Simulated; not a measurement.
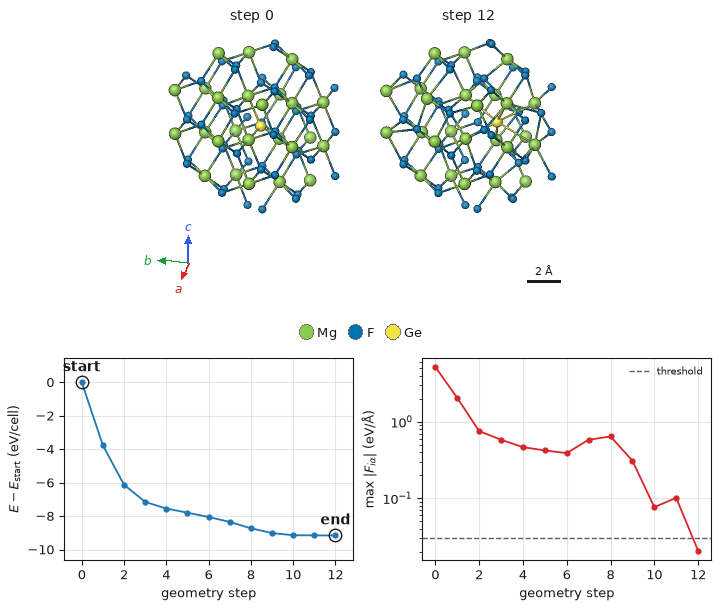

First and last geometry of a relaxation of a defect cell of composition Mg24F47Ge (cell charge −3), with the history of the run. The picture is a ball-and-stick view of the atoms within 5.8 Å of the atom that moves most (axes of the cell of the calculation (origin shifted)), seen from a free direction.

The calculation used an electronic-structure code, DFT, PBEsol, PAW, plane waves. (plane-wave cutoff 420 eV; k-point mesh 1 × 1 × 1; mesh shifted by (0.25, 0.25, 0.25); no spin polarisation; atoms relaxed in a fixed cell; force threshold 0.03 eV/Å; at most 80 steps)

> Read the history and describe the run.

It converged. The largest move is that of the Ge atom, 1.36 Å along [−2 −3 0]. By element the largest moves are Ge 1.36 Å, F 0.96 Å, Mg 0.48 Å. The lattice vectors keep their values. Some distances before and after: F–Mg 3.530 → 2.124 Å, Ge–Mg 4.157 → 2.756 Å, Ge–Mg 3.515 → 2.474 Å, Ge–Mg 1.981 → 2.539 Å. New bonds form: F–Mg (3.53 → 2.12 Å), Ge–Mg (3.52 → 2.47 Å), Ge–Mg (4.15 → 2.75 Å), Ge–Mg (4.16 → 2.76 Å). Bond angles that change, for instance: F–Mg–F 88.4° → 142.8°, F–Mg–F 89.9° → 142.9°, F–Mg–F 179.0° → 139.1°. Over 12 geometry steps the energy falls by 9.159 eV per cell of the calculation. The largest force component goes from 5.2 to 0.021 eV/Å.

Limits of the set-up: the cell is charged, on a uniform background, and energies carry no finite-size correction.

Run time: a run of the PBEsol relaxation behind this (72 atoms in its input) took 9.5 s (wall time) on one NVIDIA GB200 GPU, with 8 threads of Arm Neoverse V2. The command was `dft run in.yaml --threads 8 --pin off --max-ram 118750MiB --runs-dir r --events-out ev --progress --plain --backend cuda --devices 0, --max-vram 170GiB`. The host was shared, and the program was a development build.
